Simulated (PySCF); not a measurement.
**Run report: C3H3F5S, NMR shielding calculation**

The run: NMR shielding calculation of C3H3F5S. Method and program: GIAO PBE0/pcSseg-1 NMR shielding, non-relativistic, gas phase (PySCF 2.14.0).

The geometry comes from this level: GFN2-xTB. Figures and captions count atoms from 1; the log counts them from 0 in places.

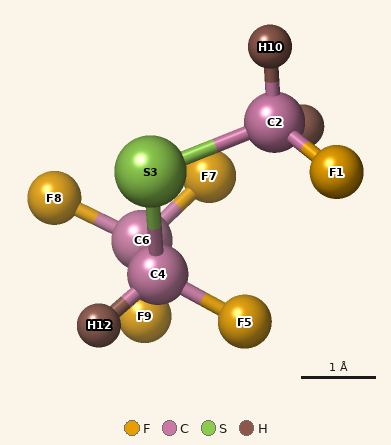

The input geometry (ball-and-stick view, seen at a tilt; atoms are numbered from 1 in the order of the input).

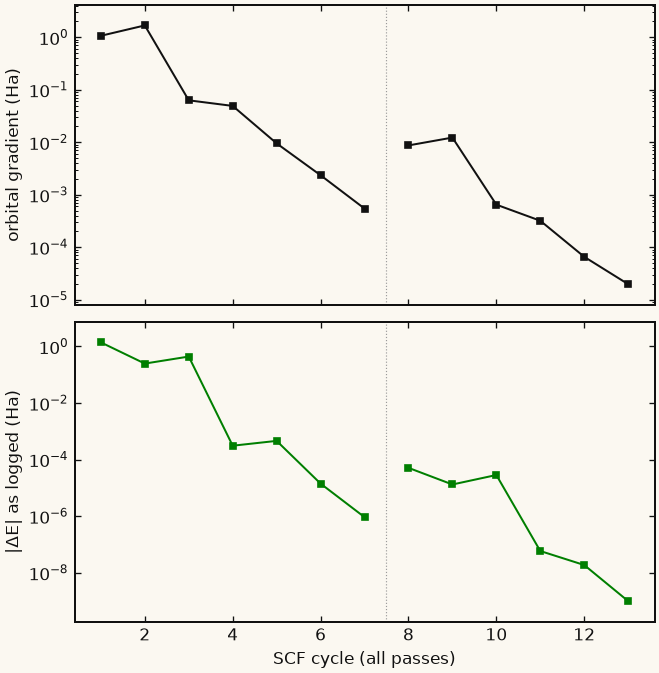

Convergence of the self-consistent field: orbital gradient and size of the energy change against the SCF cycle. The dotted line marks the change from a coarse to the final integration grid. The first 7 cycles use a coarse grid, the final grid takes over at cycle 8, and the field converges after 13 cycles in all.

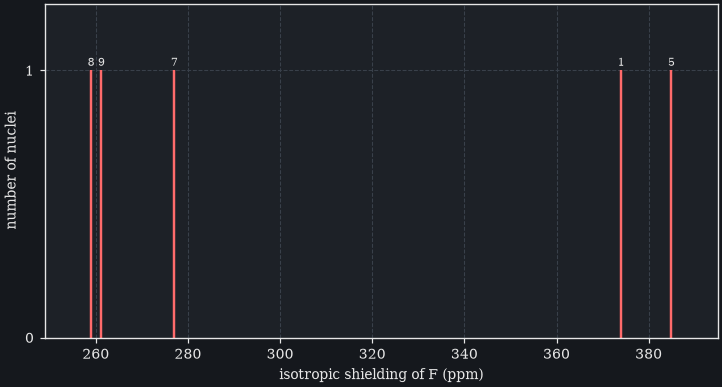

Isotropic shieldings of the fluorine nuclei in this fixed geometry, labelled by atom number; shielding grows to the right, so chemical shift grows to the left. The least shielded is F8 (259.0 ppm), the most shielded F5 (384.9 ppm).

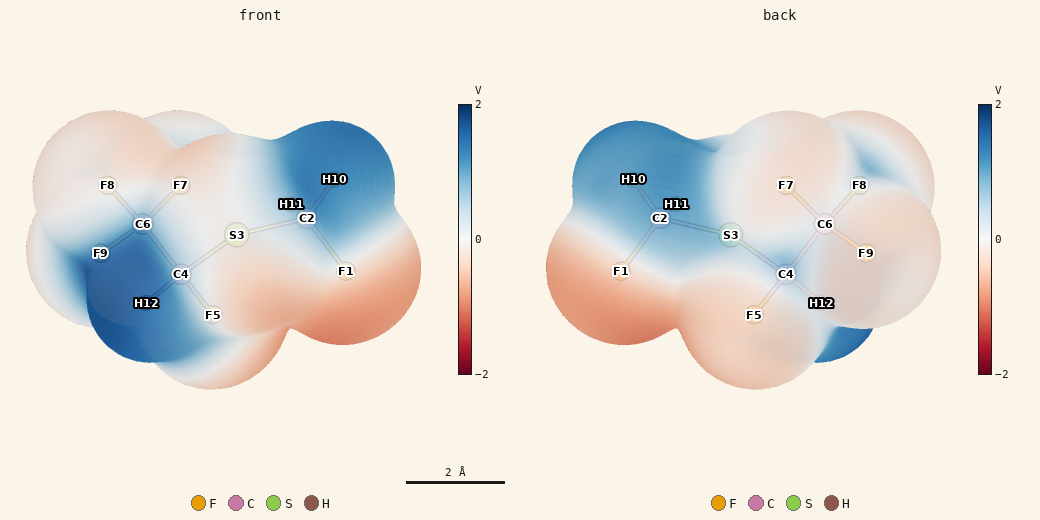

The molecular electrostatic potential painted on the density surface at 0.002 e/bohr³, seen at a tilt and from behind; the colour scale runs from red (negative) to blue (positive).

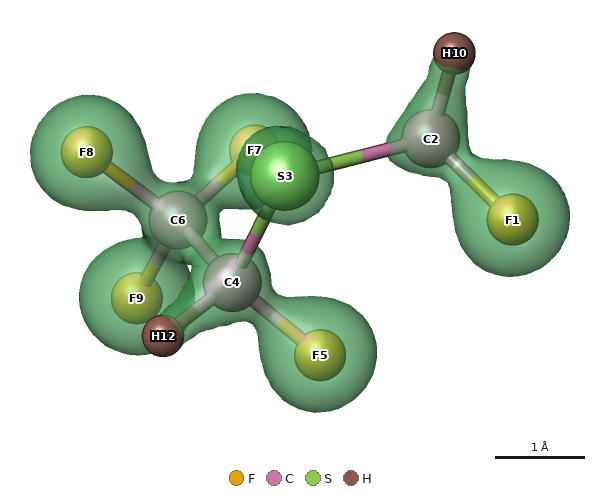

Isosurface of the total electron density at 1.5 e/Å³ (green), seen at a tilt. At this value the surface falls into three separate pieces. It is pinched off along the C–S (1.82 Å) contacts. On the grid the lowest density along these lines, outside the cores, is 1.9 e/Å³ (C–F, 1.33 Å), 1.8 e/Å³ (C–C, 1.54 Å), 1.2 e/Å³ (C–S, 1.82 Å) and 2 e/Å³ (C–H, 1.09 Å).

The input and output of the run follow.

Input:
```
{"job": {"kind": "nmr", "xc": "PBE0", "basis": "pcSseg-1"}, "charge": 0, "multiplicity": 1}
F      2.541342    -0.664904     1.050396
C      1.949006    -0.011024     0.024504
S      0.755310     1.226902     0.630607
C     -0.730995     0.188643     0.907512
F     -0.410634    -1.019992     1.425213
C     -1.528958    -0.018470    -0.389736
F     -0.828628    -0.642434    -1.341066
F     -1.919579     1.155460    -0.890300
F     -2.629117    -0.742545    -0.172241
H      2.717113     0.548032    -0.515423
H      1.453444    -0.744714    -0.613244
H     -1.367106     0.724359     1.622470
```

The first line tells a small driver script what to run in PySCF; the rest is the geometry in Å.

Launch command:
```bash
OMP_NUM_THREADS=1 python <driver script> task.json out
```

The program's output:
```
coarse grid: 12176 points
cycle   1  E = -1012.4298593779  dE =  1.388e+00  |g| = 1.068e+00  |ddm| = 3.061e+00
cycle   2  E = -1012.1829249170  dE =  2.469e-01  |g| = 1.683e+00  |ddm| = 1.395e+00
cycle   3  E = -1012.6199956103  dE = -4.371e-01  |g| = 6.291e-02  |ddm| = 8.727e-01
cycle   4  E = -1012.6203030925  dE = -3.075e-04  |g| = 4.922e-02  |ddm| = 7.687e-02
cycle   5  E = -1012.6207586015  dE = -4.555e-04  |g| = 9.514e-03  |ddm| = 3.790e-02
cycle   6  E = -1012.6207726512  dE = -1.405e-05  |g| = 2.350e-03  |ddm| = 6.876e-03
cycle   7  E = -1012.6207735660  dE = -9.148e-07  |g| = 5.443e-04  |ddm| = 1.969e-03
final grid: 119512 points
cycle   8  E = -1012.7080901595  dE = -5.072e-05  |g| = 8.696e-03  |ddm| = 2.294e-02
cycle   9  E = -1012.7080770895  dE =  1.307e-05  |g| = 1.227e-02  |ddm| = 1.354e-02
cycle  10  E = -1012.7081053661  dE = -2.828e-05  |g| = 6.464e-04  |ddm| = 7.741e-03
cycle  11  E = -1012.7081054241  dE = -5.799e-08  |g| = 3.191e-04  |ddm| = 7.053e-04
cycle  12  E = -1012.7081054426  dE = -1.854e-08  |g| = 6.557e-05  |ddm| = 2.951e-04
cycle  13  E = -1012.7081054436  dE = -9.800e-10  |g| = 1.972e-05  |ddm| = 7.715e-05
converged SCF energy = -1012.7081054436

GIAO shielding tensors (ppm)
atom      isotropic    diamagn.    paramagn.     s11        s22        s33       span
  0 F      374.047     470.742     -96.695    323.302    337.791    461.049    137.747
  1 C       97.254     244.398    -147.145     47.987     90.712    153.062    105.075
  2 S      400.390    1055.334    -654.944    230.565    382.019    588.587    358.022
  3 C       89.232     245.252    -156.020     51.066     88.030    128.600     77.534
  4 F      384.948     473.465     -88.517    341.113    379.640    434.091     92.978
  5 C       55.201     241.049    -185.848     50.390     52.737     62.477     12.087
  6 F      277.056     474.733    -197.677    202.806    276.050    352.312    149.506
  7 F      258.976     471.985    -213.009    183.237    257.556    336.135    152.898
  8 F      261.222     469.902    -208.681    175.264    263.153    345.248    169.983
  9 H       25.906      27.700      -1.794     20.063     26.832     30.823     10.759
 10 H       25.266      29.295      -4.029     19.596     27.818     28.386      8.789
 11 H       25.717      27.856      -2.139     23.884     23.980     29.287      5.404
```

Results in brief:

| quantity | value |
| --- | --- |
| outcome | converged |
| total energy | −1012.708105 hartree |
| HOMO | −7.93 eV |
| LUMO | 0.11 eV |
| dipole moment | 1.12 D |
| isotropic shielding, F | 259.0 to 384.9 ppm |
| isotropic shielding, C | 55.2 to 97.3 ppm |
| isotropic shielding, S | 400.4 ppm |
| isotropic shielding, H | 25.3 to 25.9 ppm |
| hardware | 1 CPU thread, shared host |
| wall time | 21 s |
| peak memory | 0.76 GiB |

Hardware used: one thread of Arm Neoverse V2. The machine was shared with other jobs.
